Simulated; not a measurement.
## Molecular dynamics of HfH₃ClO₃ (part 1 of 5)

HfH₃ClO₃, computed with RKS LDA/def2-SVP.

It belongs to a series of runs on one base structure; here: dynamics from the start. Figures and captions count atoms from 1; the log counts them from 0 in places.

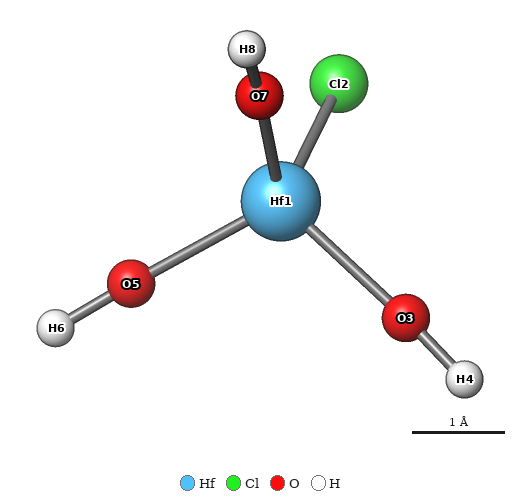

Fig. 1: The input geometry (ball-and-stick view, seen at a tilt; atoms are numbered from 1 in the order of the input). Sticks mark near contacts.

Input
```yaml
crystal:
  periodic: [false, false, false]
  atoms:
    - { symbol: Hf, position_ang: [-0.107503, -0.15085, 0.171989] }
    - { symbol: Cl, position_ang: [0.094073, 0.237203, 2.49719] }
    - { symbol: O, position_ang: [1.635884, -0.294491, -0.592956] }
    - { symbol: H, position_ang: [2.474777, -0.385766, -1.063313] }
    - { symbol: O, position_ang: [-1.048452, 1.305834, -0.626634] }
    - { symbol: H, position_ang: [-1.520568, 1.994293, -1.112887] }
    - { symbol: O, position_ang: [-1.071665, -1.774008, -0.110598] }
    - { symbol: H, position_ang: [-1.548545, -2.580716, -0.345289] }
basis:
  gaussian: { orbitals: def2-SVP }
hamiltonian:
  xc: lda
md:
  timestep: 0.5
  n_steps: 250
  ensemble: nvt_langevin
  temperature: 400.0
  initial_velocities: maxwell_boltzmann
  seed: 766249
  friction: 0.02
```

Run on 4 threads of Arm Neoverse V1, 24 GiB of memory available, shared host.

Command:
```bash
dft run input.yaml --threads 4 --pin off --max-ram 5120MiB --backend cpu --events-out ev --progress --plain --runs-dir out
```

Log
```
Engine: dft, aarch64-unknown-linux-gnu
Functional definition: SPW92
  exchange = slater_x
  correlation = pw_c
1112 factors; their error is unknown
mean field evaluation 1: about -19913.3195 eV, gradient 1.0e2 eV
mean field evaluation 2: about -19770.4381 eV, gradient 2.7e2 eV
mean field evaluation 4: about -19930.3361 eV, gradient 1.3e1 eV
mean field evaluation 8: about -19930.7605 eV, gradient 2.2e-1 eV
mean field evaluation 16: about -19930.6890 eV, gradient 4.4e-4 eV
mean field -19930.68897257 eV, -732.4393102358 hartree, gradient 4.0e-5 eV, S^2 0.000000; 0 other end points of the search recorded, 0 dependent functions left out
the calculation of the forces begins
reference -19930.68904614 eV, -732.4393129395 hartree; 28, 28 occupied and 79, 79 virtual orbitals, 1112 factors
md step     0: t =     0.00 fs  T =   350.0 K  F+E_penalty+E_count = -19930.68897257 eV  E_kin = 0.361928 eV  (28 SCF iters)
these checks for a lower state are left out or cut short: starts, cluster_reference, orbital_swaps, neighbouring_geometries, increment
1112 factors; their error is unknown
mean field -19930.68727216 eV, -732.4392477468 hartree, gradient 2.6e-5 eV, S^2 0.000000; 0 other end points of the search recorded, 0 dependent functions left out
the calculation of the forces begins
reference -19930.68734573 eV, -732.4392504504 hartree; 28, 28 occupied and 79, 79 virtual orbitals, 1112 factors
md step     1: t =     0.50 fs  T =   346.3 K  F+E_penalty+E_count = -19930.68727216 eV  E_kin = 0.358104 eV  (30 SCF iters)
[... from here on the SCF iterations and repeated set-up lines of each step are left out, up to the last step ...]
md step     2: t =     1.00 fs  T =   356.2 K  F+E_penalty+E_count = -19930.68265257 eV  E_kin = 0.368299 eV  (31 SCF iters)
md step     3: t =     1.50 fs  T =   310.0 K  F+E_penalty+E_count = -19930.67478742 eV  E_kin = 0.320592 eV  (31 SCF iters)
md step     4: t =     2.00 fs  T =   302.1 K  F+E_penalty+E_count = -19930.66517826 eV  E_kin = 0.312442 eV  (31 SCF iters)
md step     5: t =     2.50 fs  T =   312.7 K  F+E_penalty+E_count = -19930.65640126 eV  E_kin = 0.323348 eV  (31 SCF iters)
md step     6: t =     3.00 fs  T =   352.2 K  F+E_penalty+E_count = -19930.64944017 eV  E_kin = 0.364155 eV  (30 SCF iters)
md step     7: t =     3.50 fs  T =   342.7 K  F+E_penalty+E_count = -19930.64751185 eV  E_kin = 0.354368 eV  (30 SCF iters)
md step     8: t =     4.00 fs  T =   336.5 K  F+E_penalty+E_count = -19930.64997872 eV  E_kin = 0.348006 eV  (31 SCF iters)
md step     9: t =     4.50 fs  T =   343.4 K  F+E_penalty+E_count = -19930.65028792 eV  E_kin = 0.355100 eV  (31 SCF iters)
md step    10: t =     5.00 fs  T =   352.1 K  F+E_penalty+E_count = -19930.64320420 eV  E_kin = 0.364140 eV  (31 SCF iters)
md step    11: t =     5.50 fs  T =   312.5 K  F+E_penalty+E_count = -19930.62712784 eV  E_kin = 0.323107 eV  (32 SCF iters)
md step    12: t =     6.00 fs  T =   305.3 K  F+E_penalty+E_count = -19930.60917883 eV  E_kin = 0.315696 eV  (31 SCF iters)
md step    13: t =     6.50 fs  T =   296.6 K  F+E_penalty+E_count = -19930.59403647 eV  E_kin = 0.306721 eV  (31 SCF iters)
md step    14: t =     7.00 fs  T =   304.3 K  F+E_penalty+E_count = -19930.58724521 eV  E_kin = 0.314711 eV  (31 SCF iters)
md step    15: t =     7.50 fs  T =   321.1 K  F+E_penalty+E_count = -19930.59066717 eV  E_kin = 0.332094 eV  (30 SCF iters)
md step    16: t =     8.00 fs  T =   297.5 K  F+E_penalty+E_count = -19930.59673439 eV  E_kin = 0.307607 eV  (30 SCF iters)
md step    17: t =     8.50 fs  T =   280.7 K  F+E_penalty+E_count = -19930.59845645 eV  E_kin = 0.290239 eV  (31 SCF iters)
md step    18: t =     9.00 fs  T =   269.7 K  F+E_penalty+E_count = -19930.59436614 eV  E_kin = 0.278934 eV  (29 SCF iters)
md step    19: t =     9.50 fs  T =   271.9 K  F+E_penalty+E_count = -19930.58269599 eV  E_kin = 0.281155 eV  (31 SCF iters)
md step    20: t =    10.00 fs  T =   259.1 K  F+E_penalty+E_count = -19930.56461004 eV  E_kin = 0.267923 eV  (31 SCF iters)
md step    21: t =    10.50 fs  T =   259.3 K  F+E_penalty+E_count = -19930.54491471 eV  E_kin = 0.268142 eV  (31 SCF iters)
md step    22: t =    11.00 fs  T =   253.6 K  F+E_penalty+E_count = -19930.52898335 eV  E_kin = 0.262262 eV  (32 SCF iters)
md step    23: t =    11.50 fs  T =   260.0 K  F+E_penalty+E_count = -19930.52425113 eV  E_kin = 0.268829 eV  (31 SCF iters)
md step    24: t =    12.00 fs  T =   271.1 K  F+E_penalty+E_count = -19930.53441693 eV  E_kin = 0.280390 eV  (33 SCF iters)
md step    25: t =    12.50 fs  T =   299.8 K  F+E_penalty+E_count = -19930.55414125 eV  E_kin = 0.310048 eV  (31 SCF iters)
md step    26: t =    13.00 fs  T =   325.3 K  F+E_penalty+E_count = -19930.57334766 eV  E_kin = 0.336362 eV  (31 SCF iters)
md step    27: t =    13.50 fs  T =   323.8 K  F+E_penalty+E_count = -19930.58169908 eV  E_kin = 0.334787 eV  (31 SCF iters)
md step    28: t =    14.00 fs  T =   330.4 K  F+E_penalty+E_count = -19930.57488609 eV  E_kin = 0.341690 eV  (31 SCF iters)
md step    29: t =    14.50 fs  T =   320.6 K  F+E_penalty+E_count = -19930.55621314 eV  E_kin = 0.331497 eV  (31 SCF iters)
md step    30: t =    15.00 fs  T =   344.5 K  F+E_penalty+E_count = -19930.53840687 eV  E_kin = 0.356266 eV  (31 SCF iters)
md step    31: t =    15.50 fs  T =   328.8 K  F+E_penalty+E_count = -19930.53387651 eV  E_kin = 0.340004 eV  (32 SCF iters)
md step    32: t =    16.00 fs  T =   339.6 K  F+E_penalty+E_count = -19930.54280572 eV  E_kin = 0.351204 eV  (32 SCF iters)
md step    33: t =    16.50 fs  T =   352.6 K  F+E_penalty+E_count = -19930.55710433 eV  E_kin = 0.364637 eV  (32 SCF iters)
md step    34: t =    17.00 fs  T =   368.6 K  F+E_penalty+E_count = -19930.56975589 eV  E_kin = 0.381203 eV  (31 SCF iters)
md step    35: t =    17.50 fs  T =   386.1 K  F+E_penalty+E_count = -19930.57608647 eV  E_kin = 0.399253 eV  (31 SCF iters)
md step    36: t =    18.00 fs  T =   370.7 K  F+E_penalty+E_count = -19930.57124343 eV  E_kin = 0.383342 eV  (30 SCF iters)
md step    37: t =    18.50 fs  T =   374.7 K  F+E_penalty+E_count = -19930.55927726 eV  E_kin = 0.387420 eV  (29 SCF iters)
md step    38: t =    19.00 fs  T =   339.9 K  F+E_penalty+E_count = -19930.54617802 eV  E_kin = 0.351515 eV  (31 SCF iters)
md step    39: t =    19.50 fs  T =   327.6 K  F+E_penalty+E_count = -19930.53670174 eV  E_kin = 0.338810 eV  (31 SCF iters)
md step    40: t =    20.00 fs  T =   328.8 K  F+E_penalty+E_count = -19930.53397121 eV  E_kin = 0.339981 eV  (32 SCF iters)
md step    41: t =    20.50 fs  T =   316.0 K  F+E_penalty+E_count = -19930.53584798 eV  E_kin = 0.326752 eV  (32 SCF iters)
md step    42: t =    21.00 fs  T =   338.9 K  F+E_penalty+E_count = -19930.53851337 eV  E_kin = 0.350400 eV  (31 SCF iters)
md step    43: t =    21.50 fs  T =   346.7 K  F+E_penalty+E_count = -19930.53687199 eV  E_kin = 0.358493 eV  (32 SCF iters)
md step    44: t =    22.00 fs  T =   347.1 K  F+E_penalty+E_count = -19930.52953611 eV  E_kin = 0.358938 eV  (33 SCF iters)
md step    45: t =    22.50 fs  T =   333.0 K  F+E_penalty+E_count = -19930.51679960 eV  E_kin = 0.344326 eV  (32 SCF iters)
md step    46: t =    23.00 fs  T =   299.2 K  F+E_penalty+E_count = -19930.50136060 eV  E_kin = 0.309375 eV  (32 SCF iters)
md step    47: t =    23.50 fs  T =   268.3 K  F+E_penalty+E_count = -19930.48770862 eV  E_kin = 0.277442 eV  (32 SCF iters)
md step    48: t =    24.00 fs  T =   262.6 K  F+E_penalty+E_count = -19930.48270925 eV  E_kin = 0.271599 eV  (32 SCF iters)
md step    49: t =    24.50 fs  T =   236.6 K  F+E_penalty+E_count = -19930.48306590 eV  E_kin = 0.244619 eV  (33 SCF iters)
md step    50: t =    25.00 fs  T =   221.2 K  F+E_penalty+E_count = -19930.48068401 eV  E_kin = 0.228738 eV  (32 SCF iters)
md step    51: t =    25.50 fs  T =   206.3 K  F+E_penalty+E_count = -19930.47287241 eV  E_kin = 0.213334 eV  (32 SCF iters)
md step    52: t =    26.00 fs  T =   219.8 K  F+E_penalty+E_count = -19930.46309704 eV  E_kin = 0.227263 eV  (32 SCF iters)
md step    53: t =    26.50 fs  T =   228.8 K  F+E_penalty+E_count = -19930.45067745 eV  E_kin = 0.236578 eV  (32 SCF iters)
md step    54: t =    27.00 fs  T =   228.4 K  F+E_penalty+E_count = -19930.43567804 eV  E_kin = 0.236169 eV  (32 SCF iters)
md step    55: t =    27.50 fs  T =   222.6 K  F+E_penalty+E_count = -19930.42203139 eV  E_kin = 0.230165 eV  (32 SCF iters)
md step    56: t =    28.00 fs  T =   197.9 K  F+E_penalty+E_count = -19930.41092114 eV  E_kin = 0.204676 eV  (29 SCF iters)
md step    57: t =    28.50 fs  T =   204.1 K  F+E_penalty+E_count = -19930.40381043 eV  E_kin = 0.211060 eV  (32 SCF iters)
md step    58: t =    29.00 fs  T =   219.8 K  F+E_penalty+E_count = -19930.40161154 eV  E_kin = 0.227310 eV  (32 SCF iters)
md step    59: t =    29.50 fs  T =   210.2 K  F+E_penalty+E_count = -19930.39783552 eV  E_kin = 0.217384 eV  (32 SCF iters)
md step    60: t =    30.00 fs  T =   182.0 K  F+E_penalty+E_count = -19930.39100024 eV  E_kin = 0.188186 eV  (32 SCF iters)
md step    61: t =    30.50 fs  T =   190.8 K  F+E_penalty+E_count = -19930.38290740 eV  E_kin = 0.197263 eV  (33 SCF iters)
md step    62: t =    31.00 fs  T =   195.6 K  F+E_penalty+E_count = -19930.37510720 eV  E_kin = 0.202255 eV  (32 SCF iters)
md step    63: t =    31.50 fs  T =   193.3 K  F+E_penalty+E_count = -19930.37399773 eV  E_kin = 0.199879 eV  (33 SCF iters)
md step    64: t =    32.00 fs  T =   191.0 K  F+E_penalty+E_count = -19930.37981613 eV  E_kin = 0.197511 eV  (32 SCF iters)
md step    65: t =    32.50 fs  T =   202.8 K  F+E_penalty+E_count = -19930.38314079 eV  E_kin = 0.209668 eV  (32 SCF iters)
md step    66: t =    33.00 fs  T =   217.7 K  F+E_penalty+E_count = -19930.37952964 eV  E_kin = 0.225097 eV  (32 SCF iters)
md step    67: t =    33.50 fs  T =   229.0 K  F+E_penalty+E_count = -19930.37184393 eV  E_kin = 0.236837 eV  (31 SCF iters)
md step    68: t =    34.00 fs  T =   194.8 K  F+E_penalty+E_count = -19930.36297727 eV  E_kin = 0.201451 eV  (31 SCF iters)
md step    69: t =    34.50 fs  T =   193.0 K  F+E_penalty+E_count = -19930.35582257 eV  E_kin = 0.199582 eV  (32 SCF iters)
md step    70: t =    35.00 fs  T =   173.3 K  F+E_penalty+E_count = -19930.35366686 eV  E_kin = 0.179216 eV  (32 SCF iters)
md step    71: t =    35.50 fs  T =   231.5 K  F+E_penalty+E_count = -19930.35757155 eV  E_kin = 0.239346 eV  (33 SCF iters)
md step    72: t =    36.00 fs  T =   241.0 K  F+E_penalty+E_count = -19930.36157329 eV  E_kin = 0.249253 eV  (33 SCF iters)
md step    73: t =    36.50 fs  T =   215.3 K  F+E_penalty+E_count = -19930.36123937 eV  E_kin = 0.222662 eV  (33 SCF iters)
md step    74: t =    37.00 fs  T =   193.7 K  F+E_penalty+E_count = -19930.35620479 eV  E_kin = 0.200283 eV  (32 SCF iters)
md step    75: t =    37.50 fs  T =   204.0 K  F+E_penalty+E_count = -19930.35240298 eV  E_kin = 0.210912 eV  (29 SCF iters)
md step    76: t =    38.00 fs  T =   207.2 K  F+E_penalty+E_count = -19930.35427492 eV  E_kin = 0.214235 eV  (32 SCF iters)
md step    77: t =    38.50 fs  T =   221.5 K  F+E_penalty+E_count = -19930.36175719 eV  E_kin = 0.229037 eV  (33 SCF iters)
md step    78: t =    39.00 fs  T =   246.8 K  F+E_penalty+E_count = -19930.37574320 eV  E_kin = 0.255247 eV  (33 SCF iters)
md step    79: t =    39.50 fs  T =   280.0 K  F+E_penalty+E_count = -19930.39133869 eV  E_kin = 0.289500 eV  (32 SCF iters)
md step    80: t =    40.00 fs  T =   293.7 K  F+E_penalty+E_count = -19930.39976036 eV  E_kin = 0.303690 eV  (32 SCF iters)
md step    81: t =    40.50 fs  T =   268.2 K  F+E_penalty+E_count = -19930.39807036 eV  E_kin = 0.277382 eV  (32 SCF iters)
md step    82: t =    41.00 fs  T =   276.6 K  F+E_penalty+E_count = -19930.39143054 eV  E_kin = 0.286060 eV  (32 SCF iters)
md step    83: t =    41.50 fs  T =   282.8 K  F+E_penalty+E_count = -19930.38815466 eV  E_kin = 0.292391 eV  (31 SCF iters)
md step    84: t =    42.00 fs  T =   286.5 K  F+E_penalty+E_count = -19930.38795982 eV  E_kin = 0.296275 eV  (32 SCF iters)
md step    85: t =    42.50 fs  T =   321.9 K  F+E_penalty+E_count = -19930.39227449 eV  E_kin = 0.332917 eV  (32 SCF iters)
md step    86: t =    43.00 fs  T =   334.5 K  F+E_penalty+E_count = -19930.40043492 eV  E_kin = 0.345859 eV  (33 SCF iters)
md step    87: t =    43.50 fs  T =   338.1 K  F+E_penalty+E_count = -19930.40297674 eV  E_kin = 0.349601 eV  (32 SCF iters)
md step    88: t =    44.00 fs  T =   335.5 K  F+E_penalty+E_count = -19930.40007470 eV  E_kin = 0.346910 eV  (32 SCF iters)
md step    89: t =    44.50 fs  T =   350.0 K  F+E_penalty+E_count = -19930.39416125 eV  E_kin = 0.361949 eV  (32 SCF iters)
md step    90: t =    45.00 fs  T =   346.1 K  F+E_penalty+E_count = -19930.38851507 eV  E_kin = 0.357947 eV  (33 SCF iters)
md step    91: t =    45.50 fs  T =   325.6 K  F+E_penalty+E_count = -19930.38530398 eV  E_kin = 0.336712 eV  (33 SCF iters)
md step    92: t =    46.00 fs  T =   328.5 K  F+E_penalty+E_count = -19930.38851843 eV  E_kin = 0.339686 eV  (33 SCF iters)
md step    93: t =    46.50 fs  T =   338.5 K  F+E_penalty+E_count = -19930.39928303 eV  E_kin = 0.350073 eV  (29 SCF iters)
md step    94: t =    47.00 fs  T =   378.8 K  F+E_penalty+E_count = -19930.41103807 eV  E_kin = 0.391748 eV  (32 SCF iters)
md step    95: t =    47.50 fs  T =   362.8 K  F+E_penalty+E_count = -19930.41998016 eV  E_kin = 0.375202 eV  (33 SCF iters)
md step    96: t =    48.00 fs  T =   353.1 K  F+E_penalty+E_count = -19930.42188034 eV  E_kin = 0.365117 eV  (33 SCF iters)
md step    97: t =    48.50 fs  T =   344.8 K  F+E_penalty+E_count = -19930.41920671 eV  E_kin = 0.356519 eV  (32 SCF iters)
md step    98: t =    49.00 fs  T =   348.8 K  F+E_penalty+E_count = -19930.42145426 eV  E_kin = 0.360665 eV  (32 SCF iters)
md step    99: t =    49.50 fs  T =   373.9 K  F+E_penalty+E_count = -19930.43308305 eV  E_kin = 0.386684 eV  (32 SCF iters)
md step   100: t =    50.00 fs  T =   395.9 K  F+E_penalty+E_count = -19930.44310347 eV  E_kin = 0.409381 eV  (33 SCF iters)
md step   101: t =    50.50 fs  T =   388.5 K  F+E_penalty+E_count = -19930.43962551 eV  E_kin = 0.401775 eV  (33 SCF iters)
md step   102: t =    51.00 fs  T =   339.4 K  F+E_penalty+E_count = -19930.42137852 eV  E_kin = 0.351010 eV  (32 SCF iters)
md step   103: t =    51.50 fs  T =   339.9 K  F+E_penalty+E_count = -19930.40184274 eV  E_kin = 0.351438 eV  (32 SCF iters)
md step   104: t =    52.00 fs  T =   332.5 K  F+E_penalty+E_count = -19930.39207508 eV  E_kin = 0.343792 eV  (33 SCF iters)
md step   105: t =    52.50 fs  T =   325.2 K  F+E_penalty+E_count = -19930.40037541 eV  E_kin = 0.336306 eV  (33 SCF iters)
md step   106: t =    53.00 fs  T =   299.2 K  F+E_penalty+E_count = -19930.41893156 eV  E_kin = 0.309376 eV  (32 SCF iters)
md step   107: t =    53.50 fs  T =   311.1 K  F+E_penalty+E_count = -19930.43009600 eV  E_kin = 0.321678 eV  (32 SCF iters)
md step   108: t =    54.00 fs  T =   318.0 K  F+E_penalty+E_count = -19930.42754047 eV  E_kin = 0.328828 eV  (32 SCF iters)
md step   109: t =    54.50 fs  T =   283.4 K  F+E_penalty+E_count = -19930.41781685 eV  E_kin = 0.293023 eV  (32 SCF iters)
md step   110: t =    55.00 fs  T =   291.2 K  F+E_penalty+E_count = -19930.40760667 eV  E_kin = 0.301128 eV  (32 SCF iters)
md step   111: t =    55.50 fs  T =   277.0 K  F+E_penalty+E_count = -19930.39717734 eV  E_kin = 0.286399 eV  (30 SCF iters)
md step   112: t =    56.00 fs  T =   269.8 K  F+E_penalty+E_count = -19930.39117568 eV  E_kin = 0.279030 eV  (32 SCF iters)
md step   113: t =    56.50 fs  T =   286.9 K  F+E_penalty+E_count = -19930.39050247 eV  E_kin = 0.296640 eV  (32 SCF iters)
md step   114: t =    57.00 fs  T =   296.6 K  F+E_penalty+E_count = -19930.39013476 eV  E_kin = 0.306658 eV  (33 SCF iters)
md step   115: t =    57.50 fs  T =   294.6 K  F+E_penalty+E_count = -19930.39331473 eV  E_kin = 0.304683 eV  (32 SCF iters)
md step   116: t =    58.00 fs  T =   322.2 K  F+E_penalty+E_count = -19930.40443365 eV  E_kin = 0.333156 eV  (33 SCF iters)
md step   117: t =    58.50 fs  T =   362.7 K  F+E_penalty+E_count = -19930.41544130 eV  E_kin = 0.375085 eV  (33 SCF iters)
md step   118: t =    59.00 fs  T =   337.2 K  F+E_penalty+E_count = -19930.41715031 eV  E_kin = 0.348684 eV  (32 SCF iters)
md step   119: t =    59.50 fs  T =   336.8 K  F+E_penalty+E_count = -19930.40930896 eV  E_kin = 0.348319 eV  (32 SCF iters)
md step   120: t =    60.00 fs  T =   319.9 K  F+E_penalty+E_count = -19930.39809979 eV  E_kin = 0.330764 eV  (32 SCF iters)
md step   121: t =    60.50 fs  T =   329.6 K  F+E_penalty+E_count = -19930.39208834 eV  E_kin = 0.340868 eV  (33 SCF iters)
md step   122: t =    61.00 fs  T =   319.2 K  F+E_penalty+E_count = -19930.39639535 eV  E_kin = 0.330088 eV  (32 SCF iters)
md step   123: t =    61.50 fs  T =   317.3 K  F+E_penalty+E_count = -19930.40787503 eV  E_kin = 0.328128 eV  (32 SCF iters)
md step   124: t =    62.00 fs  T =   339.8 K  F+E_penalty+E_count = -19930.41655618 eV  E_kin = 0.351418 eV  (33 SCF iters)
md step   125: t =    62.50 fs  T =   334.7 K  F+E_penalty+E_count = -19930.41929534 eV  E_kin = 0.346145 eV  (32 SCF iters)
md step   126: t =    63.00 fs  T =   300.4 K  F+E_penalty+E_count = -19930.41750023 eV  E_kin = 0.310633 eV  (33 SCF iters)
md step   127: t =    63.50 fs  T =   279.2 K  F+E_penalty+E_count = -19930.42046286 eV  E_kin = 0.288766 eV  (33 SCF iters)
md step   128: t =    64.00 fs  T =   309.4 K  F+E_penalty+E_count = -19930.43270932 eV  E_kin = 0.319983 eV  (33 SCF iters)
md step   129: t =    64.50 fs  T =   343.4 K  F+E_penalty+E_count = -19930.45141203 eV  E_kin = 0.355092 eV  (33 SCF iters)
md step   130: t =    65.00 fs  T =   366.2 K  F+E_penalty+E_count = -19930.46886993 eV  E_kin = 0.378633 eV  (30 SCF iters)
md step   131: t =    65.50 fs  T =   392.0 K  F+E_penalty+E_count = -19930.47721559 eV  E_kin = 0.405359 eV  (32 SCF iters)
md step   132: t =    66.00 fs  T =   381.1 K  F+E_penalty+E_count = -19930.47514819 eV  E_kin = 0.394136 eV  (33 SCF iters)
md step   133: t =    66.50 fs  T =   362.1 K  F+E_penalty+E_count = -19930.46662845 eV  E_kin = 0.374426 eV  (33 SCF iters)
md step   134: t =    67.00 fs  T =   364.0 K  F+E_penalty+E_count = -19930.45803978 eV  E_kin = 0.376361 eV  (33 SCF iters)
md step   135: t =    67.50 fs  T =   388.2 K  F+E_penalty+E_count = -19930.45723647 eV  E_kin = 0.401385 eV  (32 SCF iters)
md step   136: t =    68.00 fs  T =   432.1 K  F+E_penalty+E_count = -19930.46680476 eV  E_kin = 0.446849 eV  (32 SCF iters)
md step   137: t =    68.50 fs  T =   463.5 K  F+E_penalty+E_count = -19930.47728262 eV  E_kin = 0.479246 eV  (32 SCF iters)
md step   138: t =    69.00 fs  T =   500.8 K  F+E_penalty+E_count = -19930.48788322 eV  E_kin = 0.517843 eV  (32 SCF iters)
md step   139: t =    69.50 fs  T =   440.7 K  F+E_penalty+E_count = -19930.49784277 eV  E_kin = 0.455753 eV  (33 SCF iters)
md step   140: t =    70.00 fs  T =   434.6 K  F+E_penalty+E_count = -19930.49993839 eV  E_kin = 0.449416 eV  (33 SCF iters)
md step   141: t =    70.50 fs  T =   418.9 K  F+E_penalty+E_count = -19930.49150383 eV  E_kin = 0.433202 eV  (33 SCF iters)
```

Cost: the LDA/def2-SVP dynamics run behind this (8 atoms in its input) needed 3.4 min of wall time on 4 threads of Arm Neoverse V1. The machine was shared with other jobs. The program was a development build.
